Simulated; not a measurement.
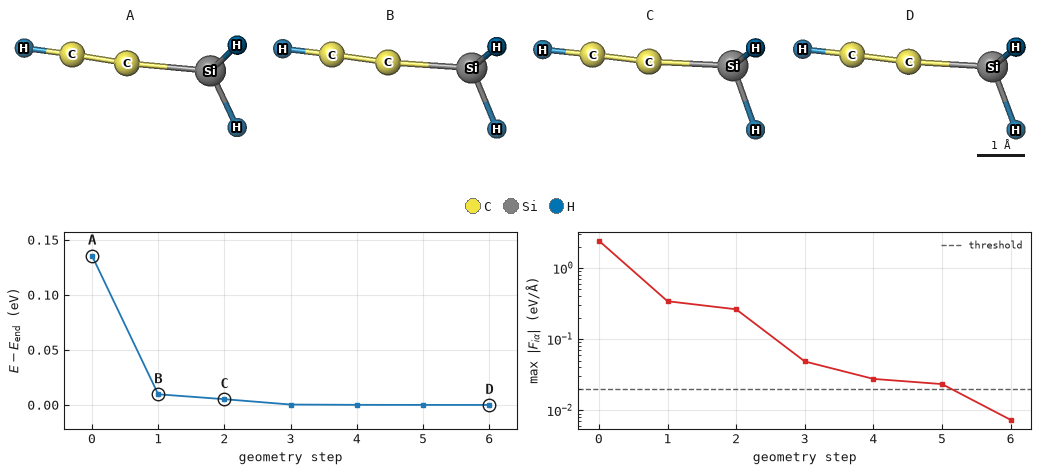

Frames of a relaxation of C2H3Si (multiplicity 2), marked on the history of the run. The picture is a ball-and-stick view, seen from a free direction.

The run was meant to prepare an end point of a later path (hydrogen shift) calculation, from a guessed geometry; whether the relaxed structure still is that end point isn't judged here.

The calculation used an electronic-structure code, UKS PBE-D4/def2-SVP.

The input:
```yaml
crystal:
  periodic: [false, false, false]
  atoms:
    - { symbol: C, position_ang: [-0.66954, -1.60964, -0.22139] }
    - { symbol: C, position_ang: [-0.22799, -0.49291, -0.0742] }
    - { symbol: Si, position_ang: [0.27641, 1.23951, 0.11266] }
    - { symbol: H, position_ang: [-1.01889, -2.59386, -0.34297] }
    - { symbol: H, position_ang: [1.11667, 1.76985, -0.94456] }
    - { symbol: H, position_ang: [0.52333, 1.68704, 1.47045] }
magnetization:
  spin_polarized: true
  initial_magnetization: 1
basis:
  gaussian: { orbitals: def2-SVP }
hamiltonian:
  xc: pbe
  dispersion: d4
relax:
  f_tol: 0.02
  max_steps: 50
```

Launched with:
```bash
dft run input.yaml --threads 1 --pin off --max-ram 2048MiB --backend cpu --events-out ev --progress --plain --runs-dir out
```

### Describe the path.

After 6 geometry steps the energy has fallen by 0.136 eV. The largest force component goes from 2.4 to 0.0073 eV/Å. Si3 moves most after the best rigid fit: 0.14 Å. By element the largest moves are Si 0.14 Å, H 0.07 Å, C 0.06 Å. Among the contacts that change: Si3–H5 1.451 → 1.503 Å, C1–H4 1.051 → 1.083 Å, C1–C2 1.210 → 1.234 Å. Among the angles between lasting bonds that change: H5–Si3–H6 118.1° → 112.4°, C2–Si3–H5 115.8° → 111.9°. From step 0 to 1: Si3 moves most (0.09 Å), energy −0.126 eV. From step 1 to 2: Si3 moves most (0.08 Å), energy −0.004 eV. From step 2 to 6: Si3 moves most (0.03 Å), energy −0.005 eV.

```tsv
step	E − E(0), eV	largest force component, eV/Å
0	0.0000	2.4204
1	-0.1260	0.3412
2	-0.1304	0.2628
3	-0.1353	0.0486
4	-0.1356	0.0276
5	-0.1356	0.0233
6	-0.1357	0.0073
```

Run time: the PBE-D4/def2-SVP relaxation behind this (6 atoms in its input) took 15 s (wall time) on one thread of Arm Neoverse V2. The host was shared, and the program was a development build.
